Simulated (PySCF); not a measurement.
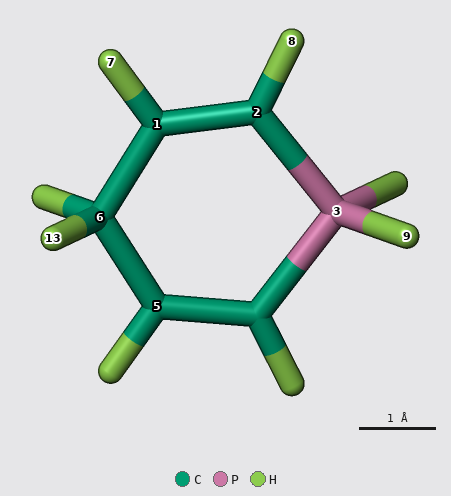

The input geometry (stick view, seen at a tilt; atoms are numbered from 1 in the order of the input). Bond lengths as drawn: C–C 1.34 to 1.49 Å, C–H 1.08 to 1.10 Å, C–P 1.77 Å and H–P 1.38 Å.

**Run report: C5H8P (charge +1), spin–spin coupling calculation**

- system: C5H8P, charge +1, SMILES C1=C[PH2+]C=CC1
- method: PW91/6-31++G** indirect spin-spin coupling, non-relativistic, gas phase (PySCF 2.14.0)

Some settings of this run were made unusual or wrong on purpose. The geometry comes from this level: GFN2-xTB. Figures and captions count atoms from 1; the log counts them from 0 in places.

## The input
```
{"job": {"kind": "j", "xc": "PW91", "basis": "6-31++G**", "scf": {"guess": "random", "max_cycle": 96}}, "charge": 1, "multiplicity": 1}
C     -0.534471     1.291712    -0.453343
C      0.796715     1.271730    -0.342554
P      1.639369    -0.197058     0.188915
C      0.378943    -1.413004     0.475921
C     -0.909603    -1.118062     0.282754
C     -1.475605     0.177461    -0.172614
H     -1.011154     2.206984    -0.781916
H      1.398104     2.141503    -0.571296
H      2.397540     0.029735     1.321024
H      2.558096    -0.626136    -0.748899
H      0.693104    -2.392817     0.810222
H     -1.648464    -1.887435     0.469830
H     -2.205925     0.518967     0.572224
H     -2.077327    -0.004053    -1.072434
```

The first line tells a small driver script what to run in PySCF; the rest is the geometry in Å.

Machine: 1 CPU thread, shared host.

Command:
```bash
OMP_NUM_THREADS=1 python <driver script> task.json out
```

## Output
```
start from random orthonormal orbitals
final grid: 110944 points
cycle   1  E = -464.6569995192  dE = -3.431e+02  |g| = 9.185e+00  |ddm| = 2.881e+04
cycle   2  E = -303.7202203344  dE =  1.609e+02  |g| = 1.454e+01  |ddm| = 3.679e+02
cycle   3  E = -518.0519932704  dE = -2.143e+02  |g| = 4.735e+00  |ddm| = 7.864e+02
cycle   4  E = -525.7594605082  dE = -7.707e+00  |g| = 4.840e+00  |ddm| = 8.389e+02
cycle   5  E = -535.3322613452  dE = -9.573e+00  |g| = 1.794e+00  |ddm| = 2.858e+01
cycle   6  E = -535.6304480025  dE = -2.982e-01  |g| = 1.436e+00  |ddm| = 1.106e+01
cycle   7  E = -536.2574361130  dE = -6.270e-01  |g| = 3.474e-01  |ddm| = 4.069e+00
cycle   8  E = -536.2641901275  dE = -6.754e-03  |g| = 3.250e-01  |ddm| = 1.191e+00
cycle   9  E = -536.2848117362  dE = -2.062e-02  |g| = 1.727e-01  |ddm| = 6.759e-01
cycle  10  E = -536.2933318306  dE = -8.520e-03  |g| = 4.309e-02  |ddm| = 2.578e-01
cycle  11  E = -536.2936029306  dE = -2.711e-04  |g| = 3.243e-02  |ddm| = 1.830e-01
cycle  12  E = -536.2938801374  dE = -2.772e-04  |g| = 6.700e-03  |ddm| = 5.958e-02
cycle  13  E = -536.2938947008  dE = -1.456e-05  |g| = 1.216e-03  |ddm| = 2.347e-02
cycle  14  E = -536.2938950262  dE = -3.254e-07  |g| = 8.695e-04  |ddm| = 4.906e-03
cycle  15  E = -536.2938952345  dE = -2.083e-07  |g| = 1.384e-04  |ddm| = 1.565e-03
cycle  16  E = -536.2938952395  dE = -5.035e-09  |g| = 6.926e-05  |ddm| = 6.103e-04
cycle  17  E = -536.2938952408  dE = -1.280e-09  |g| = 2.072e-05  |ddm| = 1.779e-04
cycle  18  E = -536.2938952407  dE =  8.572e-11  |g| = 2.698e-05  |ddm| = 8.239e-05
converged SCF energy = -536.2938952407

Indirect spin-spin couplings (Hz)
  i      j    bonds     total        FC       PSO       DSO        SD
  0 C    1 C    1     84.722    92.302    -7.797     0.217         -
  0 C    2 P    2      0.198    -1.122     1.032    -0.025     0.313
  0 C    3 C    3      4.069     4.083    -0.018     0.004         -
  0 C    4 C    2     -1.548    -1.350    -0.213     0.015         -
  0 C    5 C    1     57.322    58.842    -1.754     0.234         -
  0 C    6 H    1    177.201   176.766    -0.387     0.823         -
  0 C    7 H    2     -4.581    -2.941    -1.227    -0.413         -
  0 C    8 H    3      4.164     4.460     0.103    -0.399         -
  0 C    9 H    3      4.164     4.460     0.103    -0.399         -
  0 C   10 H    4     -0.613    -0.387     0.169    -0.395         -
  0 C   11 H    3      5.497     5.718     0.196    -0.418         -
  0 C   12 H    2     -5.582    -5.490    -0.030    -0.062         -
  0 C   13 H    2     -5.588    -5.496    -0.030    -0.062         -
  1 C    2 P    1     75.569    79.087    -6.790     0.235     3.037
  1 C    3 C    2      0.213     0.005     0.220    -0.012         -
  1 C    4 C    3      4.070     4.084    -0.018     0.004         -
  1 C    5 C    2     -1.267    -0.859    -0.392    -0.017         -
  1 C    6 H    2      2.877     4.292    -1.057    -0.359         -
  1 C    7 H    1    188.374   187.327     0.133     0.914         -
  1 C    8 H    2      0.944     1.224     0.019    -0.298         -
  1 C    9 H    2      0.922     1.201     0.018    -0.298         -
  1 C   10 H    3      2.830     3.110     0.198    -0.477         -
  1 C   11 H    4     -0.846    -0.659     0.202    -0.389         -
  1 C   12 H    3      6.058     6.175     0.217    -0.334         -
  1 C   13 H    3      6.063     6.180     0.217    -0.334         -
  2 P    3 C    1     75.519    79.037    -6.790     0.235     3.038
  2 P    4 C    2      0.190    -1.129     1.032    -0.025     0.313
  2 P    5 C    3     21.277    21.632    -0.422    -0.006     0.074
  2 P    6 H    3     33.180    33.308     0.485    -0.668     0.055
  2 P    7 H    2     20.394    21.542    -0.815    -0.361     0.028
  2 P    8 H    1    430.831   429.620    -0.577     0.555     1.233
  2 P    9 H    1    430.768   429.560    -0.578     0.555     1.232
  2 P   10 H    2     20.372    21.520    -0.816    -0.360     0.027
  2 P   11 H    3     33.173    33.300     0.485    -0.668     0.056
  2 P   12 H    4     -8.392    -8.076     0.198    -0.418    -0.097
  2 P   13 H    4     -8.392    -8.075     0.198    -0.417    -0.097
  3 C    4 C    1     84.734    92.314    -7.797     0.217         -
  3 C    5 C    2     -1.264    -0.856    -0.392    -0.017         -
  3 C    6 H    4     -0.846    -0.660     0.202    -0.389         -
  3 C    7 H    3      2.827     3.107     0.198    -0.477         -
  3 C    8 H    2      0.930     1.210     0.019    -0.298         -
  3 C    9 H    2      0.930     1.209     0.018    -0.298         -
  3 C   10 H    1    188.329   187.281     0.133     0.914         -
  3 C   11 H    2      2.871     4.286    -1.057    -0.359         -
  3 C   12 H    3      6.062     6.179     0.217    -0.334         -
  3 C   13 H    3      6.056     6.173     0.217    -0.334         -
  4 C    5 C    1     57.320    58.840    -1.754     0.234         -
  4 C    6 H    3      5.500     5.721     0.196    -0.418         -
  4 C    7 H    4     -0.613    -0.387     0.169    -0.395         -
  4 C    8 H    3      4.165     4.460     0.103    -0.399         -
  4 C    9 H    3      4.165     4.460     0.103    -0.399         -
  4 C   10 H    2     -4.571    -2.930    -1.227    -0.413         -
  4 C   11 H    1    177.167   176.731    -0.387     0.823         -
  4 C   12 H    2     -5.578    -5.486    -0.030    -0.062         -
  4 C   13 H    2     -5.588    -5.497    -0.030    -0.061         -
  5 C    6 H    2      2.939     3.182    -0.041    -0.201         -
  5 C    7 H    3      5.446     5.714     0.182    -0.450         -
  5 C    8 H    4     -1.754    -1.508     0.083    -0.329         -
  5 C    9 H    4     -1.754    -1.509     0.083    -0.329         -
  5 C   10 H    3      5.448     5.715     0.182    -0.450         -
  5 C   11 H    2      2.941     3.183    -0.041    -0.201         -
  5 C   12 H    1    149.666   148.003     0.772     0.891         -
  5 C   13 H    1    149.633   147.970     0.772     0.891         -
  6 H    7 H    3     11.706    11.935     0.134    -0.363         -
  6 H    8 H    4     -1.978    -1.217     0.821    -1.581         -
  6 H    9 H    4     -1.985    -1.226     0.820    -1.580         -
  6 H   11 H    4      0.352     0.830     1.218    -1.697         -
  6 H   12 H    3      3.387     3.391     0.379    -0.383         -
  6 H   13 H    3      3.387     3.390     0.378    -0.382         -
  7 H    8 H    3      0.079     0.466     0.370    -0.757         -
  7 H    9 H    3      0.089     0.476     0.370    -0.757         -
  7 H   10 H    4      2.747     3.641     1.048    -1.942         -
  7 H   12 H    4     -2.652    -2.138     1.062    -1.576         -
  7 H   13 H    4     -2.651    -2.137     1.063    -1.577         -
  8 H    9 H    2      5.662     7.122     0.834    -2.294         -
  8 H   10 H    3      0.091     0.477     0.370    -0.756         -
  8 H   11 H    4     -1.988    -1.228     0.820    -1.580         -
  8 H   12 H    5      9.448     9.974     0.487    -1.013         -
  8 H   13 H    5      7.688     8.559     0.850    -1.721         -
  9 H   10 H    3      0.089     0.474     0.369    -0.754         -
  9 H   11 H    4     -1.981    -1.221     0.821    -1.581         -
  9 H   12 H    5      7.682     8.552     0.850    -1.721         -
  9 H   13 H    5      9.452     9.978     0.487    -1.012         -
 10 H   11 H    3     11.708    11.937     0.135    -0.363         -
 10 H   12 H    4     -2.650    -2.136     1.063    -1.578         -
 10 H   13 H    4     -2.652    -2.138     1.062    -1.576         -
 11 H   12 H    3      3.382     3.386     0.379    -0.383         -
 11 H   13 H    3      3.387     3.391     0.379    -0.382         -
 12 H   13 H    2    -27.045   -26.925     1.745    -1.866         -
```

## Outcome

| quantity | value |
| --- | --- |
| outcome | converged |
| total energy | −536.293895 hartree |
| HOMO | −11.64 eV |
| LUMO | −6.52 eV |
| wall time | 34 s |
| peak memory | 0.51 GiB |

Some settings of this run were drawn to be unusual or wrong. It converged; results that depend on the unusual settings are not reference values.

Hardware used: one thread of Arm Neoverse V2. The machine was shared with other jobs.
